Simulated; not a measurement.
**SiHCl2O2 (charge +1): geometry relaxation**

- system: SiHCl2O2, charge +1
- method: HF/STO-3G, UHF

The geometry was optimised with HF/STO-3G. Figures and captions count atoms from 1; the log counts them from 0 in places.

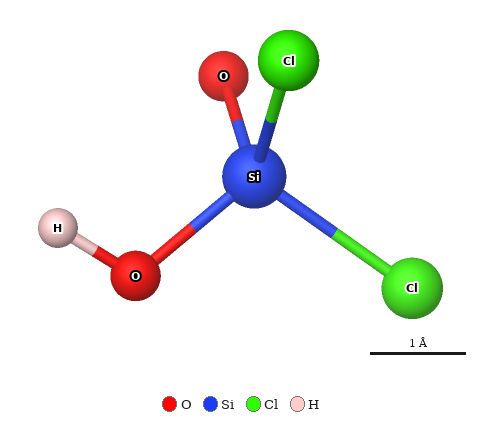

Figure 1. The starting structure (ball-and-stick view, seen at a tilt). Bond lengths as drawn: Cl–Si 2.07 to 2.08 Å, H–O 0.98 Å and O–Si 1.65 to 1.71 Å.

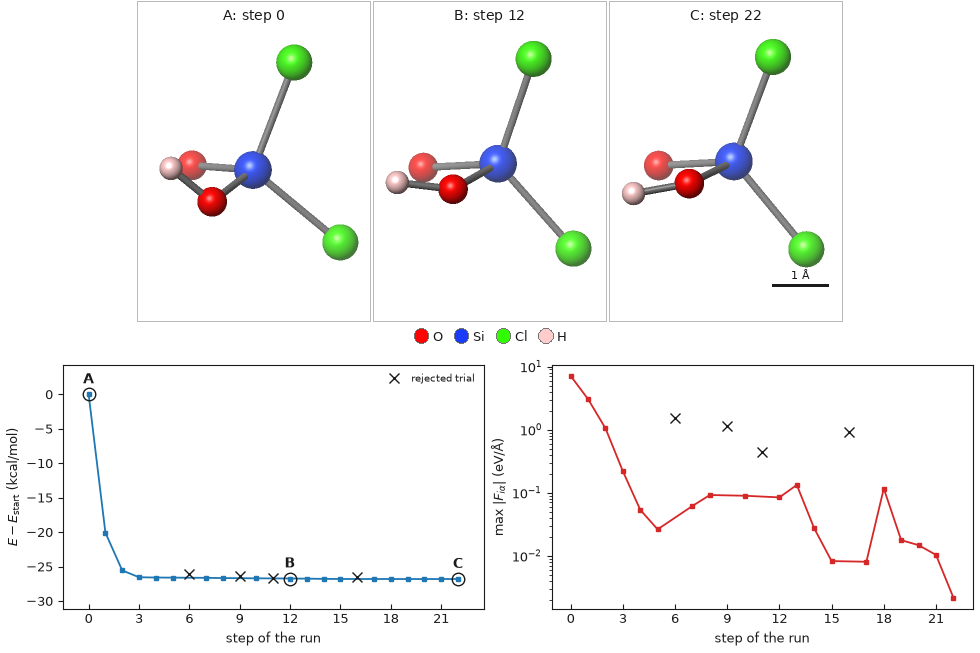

Figure 2. Frames of the relaxation (ball-and-stick view, seen at a tilt) above the curves, on which the letters mark them (the first geometry is step 0 here and step 1 in the log).

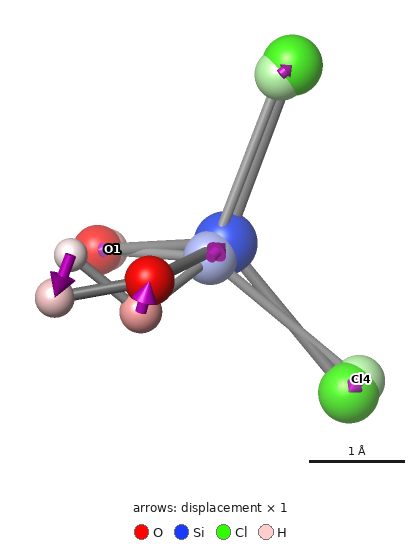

Figure 3. Start (faint) and end (solid) with the displacements as pink arrows, at true length (ball-and-stick view, seen at a tilt). The two geometries are laid on each other by the best rigid fit. Over 22 geometry steps the energy falls by 26.8 kcal/mol. The largest force component goes from 7.1 to 0.0022 eV/Å. The line search rejected the trial steps at points 6, 9, 11, 16 (counted from 0) and went back. The atom that moves furthest after the best rigid fit is H6 (0.49 Å). Largest moves by element: H 0.49 Å, O 0.36 Å, Si 0.29 Å, Cl 0.18 Å. Among the contacts that change: Si2–O3 1.651 → 1.888 Å, Si2–Cl5 2.080 → 2.043 Å, O3–H6 0.984 → 1.016 Å, Si2–Cl4 2.071 → 2.043 Å. Among the angles that change: O3–Si2–Cl5 112.3° → 99.1°, Si2–O3–H6 109.8° → 121.3°, O1–Si2–O3 111.6° → 101.0°. (Atoms are counted from 1 in the order of the input.)

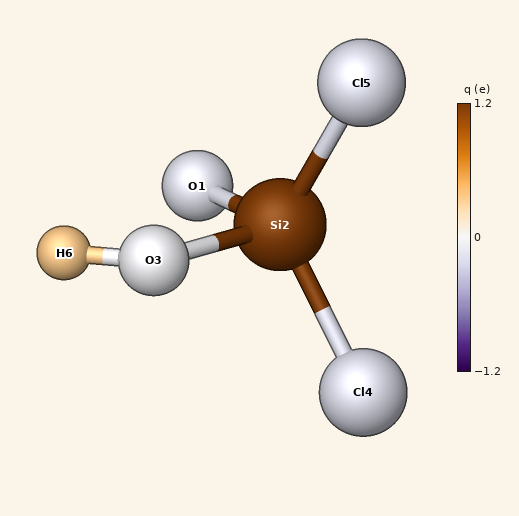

Figure 4. Mulliken charges, as the colour of each atom (ball-and-stick view, seen at a tilt; atoms are numbered from 1 in the order of the input; Mulliken charges depend strongly on the basis). By element: O −0.15 to −0.05, Si +1.19, Cl −0.17 and H +0.36 e.

These pictures come from the run below.

### The input
```yaml
crystal:
  periodic: [false, false, false]
  atoms:
    - symbol: O
      position_ang: [-1.276796, 0.071260, 1.281753]
    - symbol: Si
      position_ang: [-0.278017, 0.041860, -0.103689]
    - symbol: O
      position_ang: [1.059130, -0.897609, 0.129437]
    - symbol: Cl
      position_ang: [-1.262593, -0.762853, -1.737877]
    - symbol: Cl
      position_ang: [0.211008, 2.025109, -0.493932]
    - symbol: H
      position_ang: [1.589268, -0.541867, 0.878108]
basis:
  gaussian: {orbitals: STO-3G}
hamiltonian: {xc: hf}
magnetization: {spin_polarized: true}
total_charge: 1
relax: {}
```

Run as:
```bash
dft run input.yaml --threads 1 --pin off --max-ram 3480MiB --events-out events.jsonl --progress --plain --runs-dir runs
```

### Log
```
The last accepted step is kept in runs//last_step.txt (removed where the run ends without a failure and the disk answers)
Functional definition: HF
  name "HF"
  exchange = exact_x
  correlation = 0
498 factors; integrals over basis functions are off by at most 1.3e-5 eV
mean field evaluation 1: about -36531.4475 eV, gradient 2.4e1 eV
mean field evaluation 2: about -36531.4952 eV, gradient 2.4e1 eV
mean field evaluation 4: about -36536.7770 eV, gradient 4.6e0 eV
mean field evaluation 8: about -36537.0644 eV, gradient 1.3e-1 eV
mean field evaluation 16: about -36537.0652 eV, gradient 9.5e-2 eV
mean field evaluation 32: about -36539.4280 eV, gradient 5.8e-2 eV
mean field evaluation 64: about -36539.4268 eV, gradient 7.6e-3 eV
mean field evaluation 96: about -36539.4266 eV, gradient 7.8e-3 eV
mean field evaluation 128: about -36539.4070 eV, gradient 4.2e-1 eV
mean field evaluation 160: about -36540.2891 eV, gradient 8.1e-5 eV
mean field evaluation 192: about -36538.2710 eV, gradient 1.2e0 eV
mean field evaluation 224: about -36540.1120 eV, gradient 7.0e-2 eV
mean field evaluation 256: about -36538.2347 eV, gradient 1.7e0 eV
mean field evaluation 288: about -36537.3846 eV, gradient 6.5e0 eV
mean field evaluation 320: about -36539.3425 eV, gradient 6.7e0 eV
mean field evaluation 352: about -36538.0702 eV, gradient 7.4e-1 eV
mean field evaluation 384: about -36538.8815 eV, gradient 1.6e-1 eV
mean field evaluation 416: about -36540.2004 eV, gradient 1.9e-1 eV
mean field evaluation 448: about -36539.9851 eV, gradient 9.7e-1 eV
mean field evaluation 480: about -36538.6944 eV, gradient 7.2e-1 eV
mean field evaluation 512: about -36537.0730 eV, gradient 2.2e-2 eV
mean field -36540.28906115 eV, -1342.8308550997 hartree, gradient 2.2e-6 eV, S^2 1.009812; 6 other end points of the search recorded, 0 dependent functions left out
the calculation of the forces begins
reference -36540.28906115 eV, -1342.8308550997 hartree; 32, 32 occupied and 6, 6 virtual orbitals, 498 factors
relax step   1: F+E_penalty+E_count = -36540.28906115 eV  Δ(F+E_penalty+E_count) = +0.000e0 eV  max|allowed force component| = 7.115e0 eV/Å  Δτ_max = 0.0000 Å  (896 SCF iters, accepted)
these checks for a lower state are left out or cut short: starts, cluster_reference, orbital_swaps, neighbouring_geometries, increment
499 factors; integrals over basis functions are off by at most 8.8e-6 eV
mean field evaluation 544: about -36541.0842 eV, gradient 7.5e-2 eV
mean field -36541.15940391 eV, -1342.8628396063 hartree, gradient 4.2e-6 eV, S^2 1.014431; 1 other end points of the search recorded, 0 dependent functions left out
[... from here on the field's lines of each further geometry are left out, up to the last ...]
relax step   2: F+E_penalty+E_count = -36541.15940391 eV  Δ(F+E_penalty+E_count) = -8.703e-1 eV  max|allowed force component| = 3.052e0 eV/Å  Δτ_max = 0.1949 Å  (105 SCF iters, accepted)
relax step   3: F+E_penalty+E_count = -36541.39682110 eV  Δ(F+E_penalty+E_count) = -2.374e-1 eV  max|allowed force component| = 1.052e0 eV/Å  Δτ_max = 0.0911 Å  (61 SCF iters, accepted)
relax step   4: F+E_penalty+E_count = -36541.43991798 eV  Δ(F+E_penalty+E_count) = -4.310e-2 eV  max|allowed force component| = 2.197e-1 eV/Å  Δτ_max = 0.0946 Å  (59 SCF iters, accepted)
relax step   5: F+E_penalty+E_count = -36541.44180896 eV  Δ(F+E_penalty+E_count) = -1.891e-3 eV  max|allowed force component| = 5.357e-2 eV/Å  Δτ_max = 0.0204 Å  (55 SCF iters, accepted)
relax step   6: F+E_penalty+E_count = -36541.44237545 eV  Δ(F+E_penalty+E_count) = -5.665e-4 eV  max|allowed force component| = 2.624e-2 eV/Å  Δτ_max = 0.0149 Å  (53 SCF iters, accepted)
relax step   7: F+E_penalty+E_count = -36541.42042059 eV  Δ(F+E_penalty+E_count) = +2.195e-2 eV  max|allowed force component| = 1.510e0 eV/Å  Δτ_max = 0.1644 Å  (59 SCF iters, rejected (line search))
relax step   8: F+E_penalty+E_count = -36541.44367424 eV  Δ(F+E_penalty+E_count) = -1.299e-3 eV  max|allowed force component| = 6.166e-2 eV/Å  Δτ_max = 0.0402 Å  (59 SCF iters, accepted)
relax step   9: F+E_penalty+E_count = -36541.44508526 eV  Δ(F+E_penalty+E_count) = -1.411e-3 eV  max|allowed force component| = 9.196e-2 eV/Å  Δτ_max = 0.0435 Å  (57 SCF iters, accepted)
relax step  10: F+E_penalty+E_count = -36541.43392112 eV  Δ(F+E_penalty+E_count) = +1.116e-2 eV  max|allowed force component| = 1.138e0 eV/Å  Δτ_max = 0.1120 Å  (60 SCF iters, rejected (line search))
relax step  11: F+E_penalty+E_count = -36541.44675734 eV  Δ(F+E_penalty+E_count) = -1.672e-3 eV  max|allowed force component| = 8.959e-2 eV/Å  Δτ_max = 0.0560 Å  (60 SCF iters, accepted)
relax step  12: F+E_penalty+E_count = -36541.44661377 eV  Δ(F+E_penalty+E_count) = +1.436e-4 eV  max|allowed force component| = 4.412e-1 eV/Å  Δτ_max = 0.0731 Å  (59 SCF iters, rejected (line search))
relax step  13: F+E_penalty+E_count = -36541.44788813 eV  Δ(F+E_penalty+E_count) = -1.131e-3 eV  max|allowed force component| = 8.432e-2 eV/Å  Δτ_max = 0.0366 Å  (54 SCF iters, accepted)
relax step  14: F+E_penalty+E_count = -36541.44890907 eV  Δ(F+E_penalty+E_count) = -1.021e-3 eV  max|allowed force component| = 1.329e-1 eV/Å  Δτ_max = 0.0371 Å  (56 SCF iters, accepted)
relax step  15: F+E_penalty+E_count = -36541.45024630 eV  Δ(F+E_penalty+E_count) = -1.337e-3 eV  max|allowed force component| = 2.724e-2 eV/Å  Δτ_max = 0.0563 Å  (59 SCF iters, accepted)
relax step  16: F+E_penalty+E_count = -36541.45094559 eV  Δ(F+E_penalty+E_count) = -6.993e-4 eV  max|allowed force component| = 8.246e-3 eV/Å  Δτ_max = 0.0522 Å  (59 SCF iters, accepted)
relax step  17: F+E_penalty+E_count = -36541.43951279 eV  Δ(F+E_penalty+E_count) = +1.143e-2 eV  max|allowed force component| = 9.266e-1 eV/Å  Δτ_max = 0.1239 Å  (58 SCF iters, rejected (line search))
relax step  18: F+E_penalty+E_count = -36541.45104275 eV  Δ(F+E_penalty+E_count) = -9.716e-5 eV  max|allowed force component| = 8.045e-3 eV/Å  Δτ_max = 0.0129 Å  (54 SCF iters, accepted)
relax step  19: F+E_penalty+E_count = -36541.45105059 eV  Δ(F+E_penalty+E_count) = -7.843e-6 eV  max|allowed force component| = 1.166e-1 eV/Å  Δτ_max = 0.0382 Å  (59 SCF iters, accepted)
relax step  20: F+E_penalty+E_count = -36541.45119501 eV  Δ(F+E_penalty+E_count) = -1.444e-4 eV  max|allowed force component| = 1.771e-2 eV/Å  Δτ_max = 0.0082 Å  (52 SCF iters, accepted)
relax step  21: F+E_penalty+E_count = -36541.45121013 eV  Δ(F+E_penalty+E_count) = -1.512e-5 eV  max|allowed force component| = 1.474e-2 eV/Å  Δτ_max = 0.0084 Å  (51 SCF iters, accepted)
relax step  22: F+E_penalty+E_count = -36541.45121943 eV  Δ(F+E_penalty+E_count) = -9.301e-6 eV  max|allowed force component| = 1.034e-2 eV/Å  Δτ_max = 0.0062 Å  (51 SCF iters, accepted)
the calculation of the forces begins
reference -36541.45122543 eV, -1342.8735638494 hartree; 32, 32 occupied and 6, 6 virtual orbitals, 499 factors
relax step  23: F+E_penalty+E_count = -36541.45122543 eV  Δ(F+E_penalty+E_count) = -6.003e-6 eV  max|allowed force component| = 2.181e-3 eV/Å  Δτ_max = 0.0010 Å  (45 SCF iters, accepted)
499 factors; integrals over basis functions are off by at most 1.1e-5 eV
mean field evaluation 768: about -36541.4512 eV, gradient 7.8e-6 eV
mean field evaluation 800: about -36535.7539 eV, gradient 2.1e1 eV
mean field evaluation 832: about -36541.2073 eV, gradient 9.3e-1 eV
mean field evaluation 864: about -36540.4199 eV, gradient 7.9e0 eV
mean field evaluation 896: about -36537.4575 eV, gradient 4.9e0 eV
mean field evaluation 928: about -36533.4774 eV, gradient 5.4e0 eV
mean field evaluation 960: about -36536.0468 eV, gradient 2.8e-5 eV
mean field -36541.45122543 eV, -1342.8735638494 hartree, gradient 7.8e-6 eV, S^2 1.017297; 7 other end points of the search recorded, 0 dependent functions left out
the calculation of the forces begins
reference -36541.45122543 eV, -1342.8735638494 hartree; 32, 32 occupied and 6, 6 virtual orbitals, 499 factors
Total energy: -36541.45122543 eV, -1342.8735638494 hartree
Atom 0 at    -1.172159     0.032095     1.350376 Å, force     0.000306     0.000054    -0.000282 eV/Å
Atom 1 at    -0.461897     0.254998    -0.177147 Å, force     0.000253     0.000805    -0.001450 eV/Å
Atom 2 at     1.214174    -0.576247     0.079431 Å, force     0.001461    -0.000599     0.002184 eV/Å
Atom 3 at    -1.183386    -0.930741    -1.676741 Å, force    -0.000604    -0.000015     0.000440 eV/Å
Atom 4 at     0.179353     2.150120    -0.593023 Å, force    -0.000554    -0.000745     0.000632 eV/Å
Atom 5 at     1.465916    -0.994324     0.970904 Å, force    -0.000862     0.000500    -0.001525 eV/Å
Dipole moment:     0.670876    -0.603188     0.878757 e Å
```

### Trajectory as extended XYZ (Å, eV, eV/Å), 17 of the 23 frames kept, from step=1 to step=23
```
6
Properties=species:S:1:pos:R:3:forces:R:3 step=1 energy=-36540.28906
O    -1.2768    0.0713    1.2818    0.4416  -0.4720   0.3692
Si   -0.2780    0.0419   -0.1037   -7.1153   4.2517  -2.7528
O     1.0591   -0.8976    0.1294    3.5029  -2.8637   0.0868
Cl   -1.2626   -0.7629   -1.7379    0.4822  -0.1740   0.4379
Cl    0.2110    2.0251   -0.4939    0.6134  -0.6610   0.2530
H     1.5893   -0.5419    0.8781    2.0752  -0.0809   1.6058
6
Properties=species:S:1:pos:R:3:forces:R:3 step=2 energy=-36541.15940
O    -1.2910    0.0040    1.3294    0.4106  -0.1289  -0.4263
Si   -0.4320    0.1044   -0.1595   -3.0517   2.1949  -0.6335
O     1.0539   -0.7770    0.0711    2.6080  -1.0248   1.2009
Cl   -1.2849   -0.8820   -1.7490    0.1774   0.1736   0.2428
Cl    0.3949    1.9988   -0.4350   -0.2714  -0.7646   0.0196
H     1.6011   -0.5123    0.8968    0.1270  -0.4502  -0.4034
6
Properties=species:S:1:pos:R:3:forces:R:3 step=4 energy=-36541.43992
O    -1.2768   -0.0101    1.3200    0.0568   0.0046  -0.0018
Si   -0.4906    0.1885   -0.1745   -0.1053   0.0206  -0.0573
O     1.1079   -0.7761    0.1066    0.1417   0.0661   0.2197
Cl   -1.2749   -0.8604   -1.7419    0.0247   0.0108   0.0133
Cl    0.3130    2.0420   -0.5094    0.0065  -0.0507   0.0177
H     1.6635   -0.6479    0.9529   -0.1245  -0.0513  -0.1916
6
Properties=species:S:1:pos:R:3:forces:R:3 step=5 energy=-36541.44181
O    -1.2577   -0.0119    1.3268   -0.0102   0.0081  -0.0002
Si   -0.4985    0.1921   -0.1799    0.0222  -0.0373  -0.0002
O     1.1089   -0.7628    0.1034    0.0419   0.0259   0.0469
Cl   -1.2722   -0.8654   -1.7460    0.0001   0.0135   0.0140
Cl    0.3136    2.0407   -0.5101   -0.0063   0.0094  -0.0069
H     1.6479   -0.6567    0.9596   -0.0478  -0.0195  -0.0536
6
Properties=species:S:1:pos:R:3:forces:R:3 step=7 energy=-36541.42042 accepted=F
O    -1.1989   -0.0051    1.3382    0.0313  -0.0141  -0.0432
Si   -0.4800    0.2071   -0.1888    0.0761   0.1807   0.0540
O     1.1736   -0.6771    0.0556    0.4888  -0.1480   1.5101
Cl   -1.2628   -0.8795   -1.7250   -0.0280  -0.0742  -0.0610
Cl    0.2573    2.0844   -0.5510   -0.0428  -0.0777   0.0154
H     1.5528   -0.7940    1.0248   -0.5254   0.1333  -1.4753
6
Properties=species:S:1:pos:R:3:forces:R:3 step=8 energy=-36541.44367
O    -1.2427   -0.0095    1.3273    0.0018   0.0031   0.0104
Si   -0.4905    0.1981   -0.1821   -0.0044  -0.0138   0.0111
O     1.1290   -0.7371    0.0905   -0.0242   0.0199  -0.0617
Cl   -1.2696   -0.8701   -1.7369    0.0014  -0.0086  -0.0093
Cl    0.2947    2.0558   -0.5226    0.0077   0.0121  -0.0059
H     1.6210   -0.7012    0.9776    0.0178  -0.0128   0.0554
6
Properties=species:S:1:pos:R:3:forces:R:3 step=9 energy=-36541.44508
O    -1.2277   -0.0072    1.3320    0.0046   0.0015  -0.0028
Si   -0.4873    0.2034   -0.1832    0.0053   0.0140   0.0034
O     1.1421   -0.7164    0.0792    0.0439   0.0240   0.0920
Cl   -1.2632   -0.8760   -1.7320   -0.0056  -0.0105  -0.0065
Cl    0.2816    2.0671   -0.5321   -0.0047  -0.0084   0.0000
H     1.5965   -0.7350    0.9898   -0.0435  -0.0206  -0.0860
6
Properties=species:S:1:pos:R:3:forces:R:3 step=11 energy=-36541.44676
O    -1.2155   -0.0027    1.3350   -0.0060   0.0107   0.0043
Si   -0.4859    0.2159   -0.1838    0.0571  -0.0356   0.0246
O     1.1558   -0.6882    0.0728    0.0325   0.0204   0.0801
Cl   -1.2503   -0.8870   -1.7216   -0.0167  -0.0079  -0.0166
Cl    0.2636    2.0839   -0.5443   -0.0055   0.0120  -0.0027
H     1.5742   -0.7860    0.9956   -0.0614   0.0004  -0.0896
6
Properties=species:S:1:pos:R:3:forces:R:3 step=12 energy=-36541.44661 accepted=F
O    -1.1980    0.0050    1.3376    0.0043  -0.0049   0.0106
Si   -0.4760    0.2231   -0.1847    0.0360   0.0126  -0.0026
O     1.1823   -0.6515    0.0692    0.1272  -0.0728   0.4164
Cl   -1.2433   -0.8931   -1.7131    0.0190  -0.0146   0.0111
Cl    0.2339    2.1035   -0.5628    0.0000  -0.0091   0.0056
H     1.5431   -0.8511    1.0077   -0.1864   0.0888  -0.4412
6
Properties=species:S:1:pos:R:3:forces:R:3 step=13 energy=-36541.44789
O    -1.2018   -0.0004    1.3370   -0.0235   0.0088   0.0196
Si   -0.4804    0.2203   -0.1849    0.0008  -0.0003   0.0004
O     1.1638   -0.6694    0.0713    0.0843  -0.0166   0.0592
Cl   -1.2442   -0.8926   -1.7170   -0.0043  -0.0014  -0.0020
Cl    0.2505    2.0944   -0.5522   -0.0047   0.0046  -0.0034
H     1.5542   -0.8164    0.9995   -0.0526   0.0049  -0.0738
6
Properties=species:S:1:pos:R:3:forces:R:3 step=15 energy=-36541.45025
O    -1.1857    0.0130    1.3435    0.0087   0.0047  -0.0176
Si   -0.4710    0.2354   -0.1828   -0.0037  -0.0023   0.0203
O     1.1913   -0.6254    0.0689    0.0094   0.0019   0.0258
Cl   -1.2199   -0.9095   -1.6994    0.0010  -0.0019   0.0002
Cl    0.2170    2.1209   -0.5712   -0.0027  -0.0011  -0.0015
H     1.5103   -0.8985    0.9948   -0.0127  -0.0013  -0.0272
6
Properties=species:S:1:pos:R:3:forces:R:3 step=16 energy=-36541.45095
O    -1.1781    0.0214    1.3464   -0.0014   0.0006   0.0043
Si   -0.4665    0.2446   -0.1803    0.0023  -0.0025  -0.0011
O     1.2031   -0.6009    0.0730   -0.0012   0.0042  -0.0042
Cl   -1.2035   -0.9190   -1.6889    0.0004  -0.0046  -0.0009
Cl    0.1986    2.1347   -0.5821    0.0009   0.0082  -0.0009
H     1.4883   -0.9450    0.9856   -0.0011  -0.0060   0.0028
6
Properties=species:S:1:pos:R:3:forces:R:3 step=17 energy=-36541.43951 accepted=F
O    -1.1613    0.0428    1.3532   -0.0118  -0.0044   0.0237
Si   -0.4563    0.2675   -0.1756    0.0192   0.0204  -0.0519
O     1.2297   -0.5438    0.0826    0.1920  -0.5378   0.9266
Cl   -1.1629   -0.9457   -1.6623    0.0072   0.0243   0.0132
Cl    0.1565    2.1698   -0.6049   -0.0161  -0.0301  -0.0004
H     1.4363   -1.0546    0.9607   -0.1905   0.5276  -0.9112
6
Properties=species:S:1:pos:R:3:forces:R:3 step=19 energy=-36541.45105
O    -1.1703    0.0308    1.3503    0.0003  -0.0034  -0.0004
Si   -0.4616    0.2534   -0.1780    0.0001   0.0131  -0.0144
O     1.2144   -0.5787    0.0772    0.0209  -0.0481   0.1166
Cl   -1.1862   -0.9296   -1.6787    0.0033   0.0041   0.0077
Cl    0.1803    2.1493   -0.5917   -0.0031  -0.0114   0.0012
H     1.4654   -0.9893    0.9748   -0.0215   0.0457  -0.1107
6
Properties=species:S:1:pos:R:3:forces:R:3 step=20 energy=-36541.45120
O    -1.1720    0.0291    1.3495   -0.0007  -0.0001   0.0002
Si   -0.4627    0.2525   -0.1784    0.0032   0.0032  -0.0017
O     1.2120   -0.5822    0.0769   -0.0005  -0.0036   0.0177
Cl   -1.1884   -0.9284   -1.6796   -0.0008   0.0002  -0.0008
Cl    0.1839    2.1469   -0.5900   -0.0018  -0.0023  -0.0008
H     1.4693   -0.9820    0.9754    0.0005   0.0027  -0.0146
6
Properties=species:S:1:pos:R:3:forces:R:3 step=22 energy=-36541.45122
O    -1.1724    0.0323    1.3505   -0.0005   0.0013  -0.0019
Si   -0.4622    0.2554   -0.1771   -0.0027  -0.0014   0.0024
O     1.2136   -0.5755    0.0795    0.0103  -0.0049   0.0035
Cl   -1.1827   -0.9314   -1.6763   -0.0020   0.0012  -0.0005
Cl    0.1797    2.1502   -0.5929   -0.0016   0.0016  -0.0005
H     1.4660   -0.9950    0.9702   -0.0036   0.0022  -0.0029
6
Properties=species:S:1:pos:R:3:forces:R:3 step=23 energy=-36541.45122
O    -1.1722    0.0321    1.3504    0.0003   0.0001  -0.0003
Si   -0.4619    0.2550   -0.1771    0.0003   0.0008  -0.0014
O     1.2142   -0.5762    0.0794    0.0015  -0.0006   0.0022
Cl   -1.1834   -0.9307   -1.6767   -0.0006   0.0000   0.0004
Cl    0.1794    2.1501   -0.5930   -0.0006  -0.0007   0.0006
H     1.4659   -0.9943    0.9709   -0.0009   0.0005  -0.0015
```

### Key numbers

- outcome: converged
- total energy: −1342.873564 hartree
- basis functions: 38
- largest force: 0.003 eV/Å
- ⟨S²⟩: 1.017
- SCF solution under orbital rotations: stable
- hardware: 1 thread of Arm Neoverse V2, 24 GiB of memory available, shared host
- wall time: 31 s
- peak memory: 0.11 GiB

⟨S²⟩ is 1.02 against 0.00 for a pure state: the solution is spin-contaminated.
